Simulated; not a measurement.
# Run report: CH₅InO₂, geometry relaxation

The run: geometry relaxation of CH₅InO₂. Method and program: RKS PBE0-D4/def2-SVP.

The input holds or restrains some coordinates.

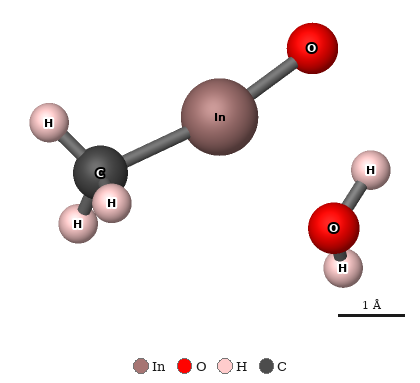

Fig. 1: The structure as given in the input (ball-and-stick view, seen at a tilt). Sticks mark near contacts. Bond lengths as drawn: C–H 1.10 Å, C–In 2.12 Å, H–O 0.97 to 1.12 Å and In–O 1.88 Å.

## The input
```yaml
crystal:
  periodic: [false, false, false]
  atoms:
    - { symbol: In, position_ang: [-0.579471, -0.561078, -0.354938] }
    - { symbol: O, position_ang: [1.414856, -1.092044, 0.940006] }
    - { symbol: O, position_ang: [-0.890257, -2.41065, -0.212975] }
    - { symbol: H, position_ang: [0.934581, -2.098474, 0.799257] }
    - { symbol: C, position_ang: [-0.566632, 1.525354, -0.7226] }
    - { symbol: H, position_ang: [1.358823, -1.044012, 1.903547] }
    - { symbol: H, position_ang: [-1.342008, 1.799014, -1.450542] }
    - { symbol: H, position_ang: [0.417571, 1.813248, -1.116739] }
    - { symbol: H, position_ang: [-0.747265, 2.068645, 0.215083] }
basis:
  gaussian: { orbitals: def2-SVP }
hamiltonian:
  xc: pbe0
  dispersion: d4
output:
  forces: true
relax:
  f_tol: 0.02
  max_steps: 50
  escape_saddle: false
  constraints: [{ distance: [1, 3] }, { distance: [2, 3] }]
scf:
  lower_state_search: "off"
```

Launched with:
```bash
dft run input.yaml --threads 1 --pin off --max-ram 2560MiB --backend cpu --events-out ev --progress --plain --runs-dir out
```

## Log
```
The last accepted step is kept in [file] (removed where the run ends without a failure and the disk answers)
Engine: dft, aarch64-unknown-linux-gnu
Functional definition: PBE0
  parameter a = 0.25
  parameter kappa = 0.804
  parameter beta = 0.06672455060314922
  exchange = (1 - a)*pbe_x(kappa = kappa, mu = beta*pi^2/3) + a*exact_x
  correlation = pbe_c(beta = beta)
these checks for a lower state are left out or cut short: stability, starts, cluster_reference, orbital_swaps, neighbouring_geometries, increment
1087 factors; integrals over basis functions are off by at most 4.0e-4 eV
mean field evaluation 1: about -10360.0329 eV, gradient 8.4e1 eV
mean field evaluation 2: about -10225.1526 eV, gradient 1.9e2 eV
mean field evaluation 4: about -10373.8209 eV, gradient 2.1e1 eV
mean field evaluation 8: about -10375.1275 eV, gradient 1.5e0 eV
mean field evaluation 16: about -10375.1643 eV, gradient 2.4e-4 eV
mean field -10375.16425170 eV, -381.2802537112 hartree, gradient 7.4e-6 eV, S^2 0.000000; 0 other end points of the search recorded, 0 dependent functions left out
the calculation of the forces begins
reference -10375.16428726 eV, -381.2802550180 hartree; 24, 24 occupied and 69, 69 virtual orbitals, 1087 factors
relax step   1: F+E_penalty+E_count = -10375.28576383 eV  Δ(F+E_penalty+E_count) = +0.000e0 eV  max|allowed force component| = 2.979e-1 eV/Å  Δτ_max = 0.0000 Å  (17 SCF iters, accepted)
  distance O 1 - H 3 held at 1.124000 Å   reaction = +3.9389e0 eV/Å
  distance O 2 - H 3 held at 2.110000 Å   reaction = +7.0337e-1 eV/Å
these checks for a lower state are left out or cut short: stability, starts, cluster_reference, orbital_swaps, neighbouring_geometries, increment
1087 factors; integrals over basis functions are off by at most 4.4e-4 eV
mean field -10375.16901367 eV, -381.2804287101 hartree, gradient 2.5e-6 eV, S^2 0.000000; 0 other end points of the search recorded, 0 dependent functions left out
the calculation of the forces begins
reference -10375.16904917 eV, -381.2804300148 hartree; 24, 24 occupied and 69, 69 virtual orbitals, 1087 factors
relax step   2: F+E_penalty+E_count = -10375.29243363 eV  Δ(F+E_penalty+E_count) = -6.670e-3 eV  max|allowed force component| = 2.670e-1 eV/Å  Δτ_max = 0.0931 Å  (23 SCF iters, accepted)
  distance O 1 - H 3 held at 1.124000 Å   reaction = +3.8687e0 eV/Å
  distance O 2 - H 3 held at 2.110000 Å   reaction = +5.0437e-1 eV/Å
these checks for a lower state are left out or cut short: stability, starts, cluster_reference, orbital_swaps, neighbouring_geometries, increment
1087 factors; integrals over basis functions are off by at most 4.1e-4 eV
mean field evaluation 32: about -10375.1822 eV, gradient 6.0e-4 eV
mean field -10375.18221316 eV, -381.2809137825 hartree, gradient 2.7e-6 eV, S^2 0.000000; 0 other end points of the search recorded, 0 dependent functions left out
the calculation of the forces begins
reference -10375.18224864 eV, -381.2809150863 hartree; 24, 24 occupied and 69, 69 virtual orbitals, 1087 factors
relax step   3: F+E_penalty+E_count = -10375.30540719 eV  Δ(F+E_penalty+E_count) = -1.297e-2 eV  max|allowed force component| = 1.485e-1 eV/Å  Δτ_max = 0.0732 Å  (23 SCF iters, accepted)
  distance O 1 - H 3 held at 1.124000 Å   reaction = +3.8726e0 eV/Å
  distance O 2 - H 3 held at 2.110000 Å   reaction = +5.3950e-1 eV/Å
these checks for a lower state are left out or cut short: stability, starts, cluster_reference, orbital_swaps, neighbouring_geometries, increment
1087 factors; integrals over basis functions are off by at most 4.1e-4 eV
mean field -10375.18318802 eV, -381.2809496082 hartree, gradient 2.8e-6 eV, S^2 0.000000; 0 other end points of the search recorded, 0 dependent functions left out
the calculation of the forces begins
reference -10375.18322349 eV, -381.2809509113 hartree; 24, 24 occupied and 69, 69 virtual orbitals, 1087 factors
relax step   4: F+E_penalty+E_count = -10375.30646322 eV  Δ(F+E_penalty+E_count) = -1.056e-3 eV  max|allowed force component| = 9.564e-2 eV/Å  Δτ_max = 0.0135 Å  (24 SCF iters, accepted)
  distance O 1 - H 3 held at 1.124000 Å   reaction = +3.8787e0 eV/Å
  distance O 2 - H 3 held at 2.110000 Å   reaction = +5.3620e-1 eV/Å
these checks for a lower state are left out or cut short: stability, starts, cluster_reference, orbital_swaps, neighbouring_geometries, increment
1087 factors; integrals over basis functions are off by at most 4.1e-4 eV
mean field -10375.18361621 eV, -381.2809653436 hartree, gradient 2.8e-6 eV, S^2 0.000000; 0 other end points of the search recorded, 0 dependent functions left out
the calculation of the forces begins
reference -10375.18365163 eV, -381.2809666453 hartree; 24, 24 occupied and 69, 69 virtual orbitals, 1087 factors
relax step   5: F+E_penalty+E_count = -10375.30693713 eV  Δ(F+E_penalty+E_count) = -4.739e-4 eV  max|allowed force component| = 3.840e-2 eV/Å  Δτ_max = 0.0141 Å  (24 SCF iters, accepted)
  distance O 1 - H 3 held at 1.124000 Å   reaction = +3.8863e0 eV/Å
  distance O 2 - H 3 held at 2.110000 Å   reaction = +5.3197e-1 eV/Å
these checks for a lower state are left out or cut short: stability, starts, cluster_reference, orbital_swaps, neighbouring_geometries, increment
1087 factors; integrals over basis functions are off by at most 4.1e-4 eV
mean field -10375.18370336 eV, -381.2809685464 hartree, gradient 3.0e-6 eV, S^2 0.000000; 0 other end points of the search recorded, 0 dependent functions left out
the calculation of the forces begins
reference -10375.18373877 eV, -381.2809698475 hartree; 24, 24 occupied and 69, 69 virtual orbitals, 1087 factors
relax step   6: F+E_penalty+E_count = -10375.30708891 eV  Δ(F+E_penalty+E_count) = -1.518e-4 eV  max|allowed force component| = 7.065e-3 eV/Å  Δτ_max = 0.0113 Å  (15 SCF iters, accepted)
  distance O 1 - H 3 held at 1.124000 Å   reaction = +3.8844e0 eV/Å
  distance O 2 - H 3 held at 2.110000 Å   reaction = +5.2438e-1 eV/Å
```

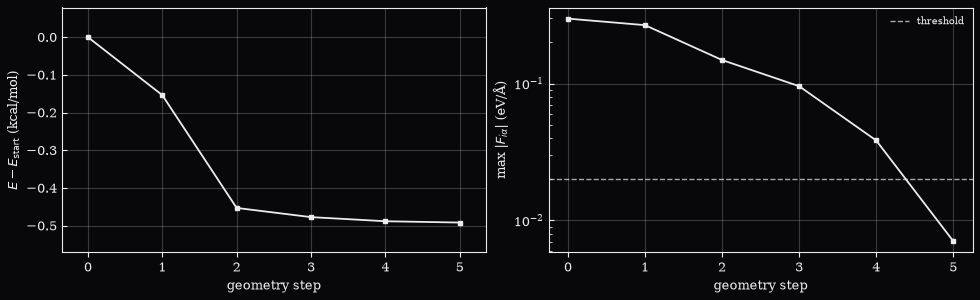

Fig. 2: Progress of the restrained relaxation, step by step (the first geometry is step 0 here and step 1 in the log).

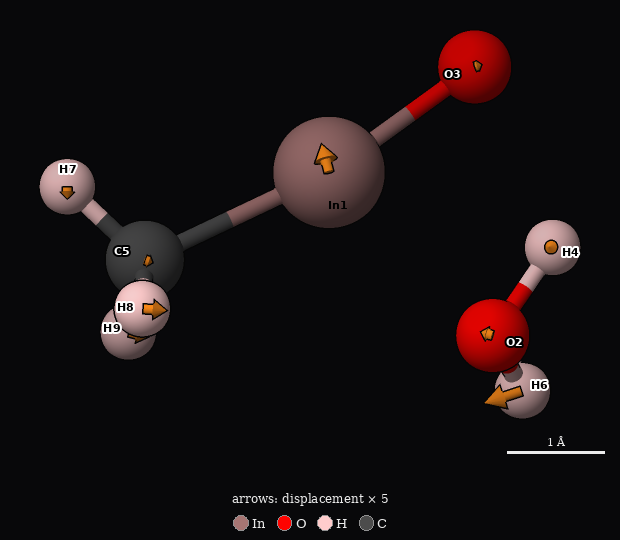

Fig. 3: The starting structure with the displacements as orange arrows, magnified 5 times (ball-and-stick view, seen on its broad side). The two geometries are laid on each other by the best rigid fit. The atom that moves furthest after the best rigid fit is H6 (0.088 Å). Largest moves by element: H 0.088 Å, In 0.067 Å, O 0.029 Å, C 0.020 Å. Among the contacts that change: In1–O3 1.881 → 1.873 Å. Among the angles that change: H4–O2–H6 98.3° → 102.6°, O3–In1–C5 169.3° → 173.5°. The energy falls by 0.49 kcal/mol in 5 geometry steps. Largest force component: 0.3 eV/Å at the start, 0.0071 eV/Å at the end. (Atoms are counted from 1 in the order of the input.)

```
Total energy: -10375.30712432 eV, -381.2855041828 hartree
Atom 0 at    -0.636401    -0.580017    -0.384301 Å, force     0.002181    -0.007065     0.000147 eV/Å
Atom 1 at     1.395138    -1.073059     0.929389 Å, force    -1.549202    -3.521806    -0.523980 eV/Å
Atom 2 at    -0.885110    -2.427926    -0.211947 Å, force     0.456261     0.085207     0.246901 eV/Å
Atom 3 at     0.947405    -2.092995     0.778917 Å, force     1.091365     3.442875     0.277195 eV/Å
Atom 4 at    -0.556467     1.512948    -0.710233 Å, force    -0.000734     0.001564     0.002478 eV/Å
Atom 5 at     1.344081    -0.958899     1.888331 Å, force    -0.000922    -0.002855    -0.000956 eV/Å
Atom 6 at    -1.322699     1.813585    -1.437089 Å, force     0.000152     0.001865     0.001365 eV/Å
Atom 7 at     0.440335     1.769912    -1.093757 Å, force     0.003812    -0.000123    -0.003740 eV/Å
Atom 8 at    -0.726084     2.036455     0.240790 Å, force    -0.002913     0.000339     0.000590 eV/Å
Dipole moment:     0.197935     0.910224     0.282328 e Å
Checks for a lower state left out: stability, starts, cluster_reference, orbital_swaps, neighbouring_geometries, increment
```

## Trajectory as extended XYZ (Å, eV, eV/Å), 6 frames, from step=1 to step=6
```
9
Properties=species:S:1:pos:R:3:forces:R:3 step=1 energy=-10375.28576
In   -0.5795   -0.5611   -0.3549   -0.2831  -0.1746  -0.1305
O     1.4149   -1.0920    0.9400   -1.6991  -3.6843  -0.2855
O    -0.8903   -2.4106   -0.2130    0.5821   0.2853   0.3091
H     0.9346   -2.0985    0.7993    1.2107   3.2516  -0.0561
C    -0.5666    1.5254   -0.7226    0.1011   0.1192   0.0348
H     1.3588   -1.0440    1.9035    0.0935   0.2979   0.1116
H    -1.3420    1.7990   -1.4505   -0.0237  -0.0746  -0.0076
H     0.4176    1.8132   -1.1167    0.0192  -0.0072  -0.0027
H    -0.7473    2.0686    0.2151   -0.0006  -0.0134   0.0270
9
Properties=species:S:1:pos:R:3:forces:R:3 step=2 energy=-10375.29243
In   -0.6161   -0.5537   -0.3682    0.0850  -0.2220   0.0999
O     1.3962   -1.1083    0.9394   -1.2426  -3.5573  -0.3237
O    -0.8646   -2.4026   -0.1738    0.3604   0.1025   0.1341
H     1.0065   -2.1486    0.7678    0.7765   3.6780   0.3041
C    -0.5569    1.5365   -0.7181   -0.0307   0.0153  -0.0317
H     1.2869   -1.0131    1.8997    0.0517  -0.0014  -0.1930
H    -1.3468    1.7900   -1.4384    0.0159   0.0596   0.0054
H     0.4226    1.8184   -1.1292   -0.0089  -0.0468   0.0050
H    -0.7276    2.0814    0.2209   -0.0073  -0.0280   0.0000
9
Properties=species:S:1:pos:R:3:forces:R:3 step=3 energy=-10375.30541
In   -0.6220   -0.5749   -0.3762   -0.0090  -0.0190   0.0074
O     1.4131   -1.0821    0.9362   -1.6285  -3.4936  -0.4421
O    -0.8906   -2.4214   -0.2010    0.4919   0.1315   0.2394
H     0.9568   -2.0949    0.7648    1.1248   3.3896   0.3476
C    -0.5535    1.5181   -0.7112   -0.0203   0.0127  -0.0292
H     1.3205   -0.9824    1.8968    0.0335   0.0054  -0.1439
H    -1.3315    1.7946   -1.4364    0.0183   0.0235   0.0150
H     0.4347    1.7918   -1.1069   -0.0087  -0.0313   0.0078
H    -0.7274    2.0511    0.2340   -0.0018  -0.0188  -0.0020
9
Properties=species:S:1:pos:R:3:forces:R:3 step=4 energy=-10375.30646
In   -0.6245   -0.5747   -0.3782   -0.0217  -0.0119  -0.0050
O     1.4090   -1.0825    0.9334   -1.5978  -3.5057  -0.4605
O    -0.8883   -2.4206   -0.2020    0.4757   0.0899   0.2432
H     0.9554   -2.0982    0.7722    1.1079   3.4193   0.3006
C    -0.5573    1.5177   -0.7130    0.0021   0.0108  -0.0109
H     1.3297   -0.9765    1.8932    0.0231   0.0092  -0.0837
H    -1.3282    1.8071   -1.4404    0.0134  -0.0048   0.0143
H     0.4360    1.7830   -1.1007   -0.0053  -0.0048   0.0052
H    -0.7315    2.0447    0.2354    0.0026  -0.0019  -0.0031
9
Properties=species:S:1:pos:R:3:forces:R:3 step=5 energy=-10375.30694
In   -0.6324   -0.5785   -0.3825   -0.0094  -0.0086   0.0028
O     1.3988   -1.0732    0.9305   -1.5539  -3.5333  -0.5035
O    -0.8874   -2.4254   -0.2059    0.4664   0.0910   0.2406
H     0.9515   -2.0923    0.7737    1.0883   3.4317   0.2890
C    -0.5557    1.5142   -0.7110   -0.0128   0.0019  -0.0054
H     1.3382   -0.9683    1.8905    0.0085   0.0152  -0.0278
H    -1.3236    1.8100   -1.4382    0.0027   0.0034   0.0019
H     0.4395    1.7751   -1.0959    0.0074  -0.0019   0.0005
H    -0.7287    2.0385    0.2389    0.0029   0.0007   0.0017
9
Properties=species:S:1:pos:R:3:forces:R:3 step=6 energy=-10375.30709
In   -0.6364   -0.5800   -0.3843    0.0022  -0.0071   0.0001
O     1.3951   -1.0731    0.9294   -1.5492  -3.5218  -0.5240
O    -0.8851   -2.4279   -0.2119    0.4563   0.0852   0.2469
H     0.9474   -2.0930    0.7789    1.0914   3.4429   0.2772
C    -0.5565    1.5129   -0.7102   -0.0007   0.0016   0.0025
H     1.3441   -0.9589    1.8883   -0.0009  -0.0029  -0.0010
H    -1.3227    1.8136   -1.4371    0.0002   0.0019   0.0014
H     0.4403    1.7699   -1.0938    0.0038  -0.0001  -0.0037
H    -0.7261    2.0365    0.2408   -0.0029   0.0003   0.0006
```

## Summary

```tsv
quantity	value
outcome	converged under the restraints of the input
total energy	−10375.3071 eV
mean-field energy	−10375.1837 eV
largest force (length of the vector) at the end, held atoms and coordinates included	3.883 eV/Å
hardware	1 thread of Arm Neoverse V1, 24 GiB of memory available, shared host
wall time	22 s
peak memory	0.17 GiB
```
